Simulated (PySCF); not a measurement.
**Run report: C$_{4}$H$_{8}$Br$_{2}$, NMR shielding calculation**

The run: NMR shielding calculation of C$_{4}$H$_{8}$Br$_{2}$. Method and program: GIAO KT2/aug-cc-pVDZ NMR shielding, non-relativistic, gas phase (PySCF 2.14.0).

The geometry comes from this level: GFN2-xTB. Figures and captions count atoms from 1; the log counts them from 0 in places.

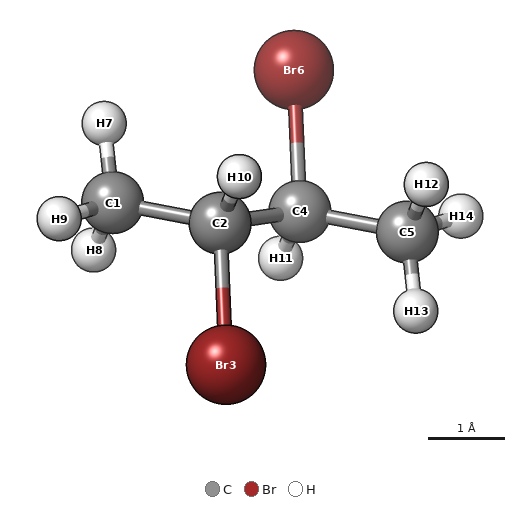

Fig. 1: The structure (ball-and-stick view, seen at a tilt; atoms are numbered from 1 in the order of the input).

### Input file
```
{"job": {"xc": "KT2", "basis": "aug-cc-pVDZ", "scf": {"level_shift": 0.2}, "kind": "nmr", "pop": false}, "charge": 0, "multiplicity": 1}
C      1.933097    -0.246269    -0.165464
C      0.604724     0.457148     0.035732
Br     0.420200     1.829835    -1.384380
C     -0.605212    -0.457713    -0.039596
C     -1.932980     0.246433     0.163119
Br    -0.420309    -1.831631     1.378819
H      2.118644    -0.944737     0.648543
H      1.938464    -0.796137    -1.105759
H      2.744693     0.478161    -0.184732
H      0.596468     1.020618     0.972357
H     -0.597666    -1.020030    -0.976929
H     -1.937863     0.793924     1.104807
H     -2.117658     0.947127    -0.649185
H     -2.745278    -0.477201     0.180502
```

The first line tells a small driver script what to run in PySCF; the rest is the geometry in Å.

Machine: 1 CPU thread, shared host.

Run as:
```bash
OMP_NUM_THREADS=1 python <driver script> task.json out
```

### Output
```
final grid: 113960 points
cycle   1  E = -5327.7480785130  dE = -1.718e+00  |g| = 4.039e-01  |ddm| = 9.788e+00
cycle   2  E = -5327.7465953987  dE =  1.483e-03  |g| = 4.660e-01  |ddm| = 2.729e+00
cycle   3  E = -5327.7967711524  dE = -5.018e-02  |g| = 1.108e-01  |ddm| = 9.748e-01
cycle   4  E = -5327.8001472820  dE = -3.376e-03  |g| = 3.006e-02  |ddm| = 2.871e-01
cycle   5  E = -5327.8004294554  dE = -2.822e-04  |g| = 4.763e-03  |ddm| = 9.782e-02
cycle   6  E = -5327.8004369598  dE = -7.504e-06  |g| = 1.658e-03  |ddm| = 2.454e-02
cycle   7  E = -5327.8004376286  dE = -6.687e-07  |g| = 4.685e-04  |ddm| = 9.085e-03
cycle   8  E = -5327.8004376919  dE = -6.334e-08  |g| = 1.053e-04  |ddm| = 2.489e-03
cycle   9  E = -5327.8004376969  dE = -5.018e-09  |g| = 2.581e-05  |ddm| = 6.619e-04
cycle  10  E = -5327.8004376974  dE = -4.811e-10  |g| = 7.064e-06  |ddm| = 2.251e-04
level shift removed, Fock matrix diagonalised once more
converged SCF energy = -5327.8004376974

GIAO shielding tensors (ppm)
atom      isotropic    diamagn.    paramagn.     s11        s22        s33       span
  0 C      167.820     189.958     -22.138    148.012    164.123    191.326     43.314
  1 C      125.736     214.004     -88.268     87.308    129.965    159.934     72.626
  2 Br    2121.576    3109.285    -987.709   1708.547   1759.489   2896.691   1188.144
  3 C      125.785     214.014     -88.229     87.391    129.993    159.970     72.579
  4 C      167.816     189.931     -22.115    148.027    164.069    191.352     43.325
  5 Br    2122.590    3109.289    -986.698   1710.480   1760.595   2896.696   1186.216
  6 H       29.038      26.379       2.659     22.140     30.792     34.183     12.042
  7 H       30.277      25.513       4.764     27.159     28.620     35.053      7.894
  8 H       29.896      27.736       2.160     24.835     28.728     36.125     11.290
  9 H       27.334      31.486      -4.152     23.093     27.257     31.651      8.559
 10 H       27.334      31.481      -4.147     23.082     27.261     31.661      8.579
 11 H       30.279      25.501       4.778     27.159     28.623     35.055      7.896
 12 H       29.035      26.376       2.659     22.131     30.801     34.172     12.042
 13 H       29.897      27.743       2.155     24.844     28.719     36.130     11.286
```

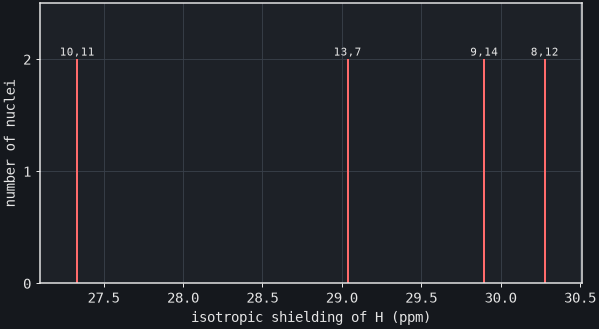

Fig. 2: Isotropic shieldings of the hydrogen nuclei in this fixed geometry, labelled by atom number; shielding grows to the right, so chemical shift grows to the left. The least shielded is H10 (27.3 ppm), the most shielded H12 (30.3 ppm).

### Results in brief

| quantity | value |
| --- | --- |
| outcome | converged |
| total energy | −5327.800438 hartree |
| HOMO | −6.74 eV |
| LUMO | −2.00 eV |
| dipole moment | 0.00 D |
| isotropic shielding, C | 125.7 to 167.8 ppm |
| isotropic shielding, Br | 2121.6 to 2122.6 ppm |
| isotropic shielding, H | 27.3 to 30.3 ppm |
| wall time | 46 s |
| peak memory | 1.1 GiB |

### Remarks

Spin–orbit coupling is left out, which matters for the heavy atoms.

Hardware: one thread of Arm Neoverse V2. The machine was shared with other jobs.
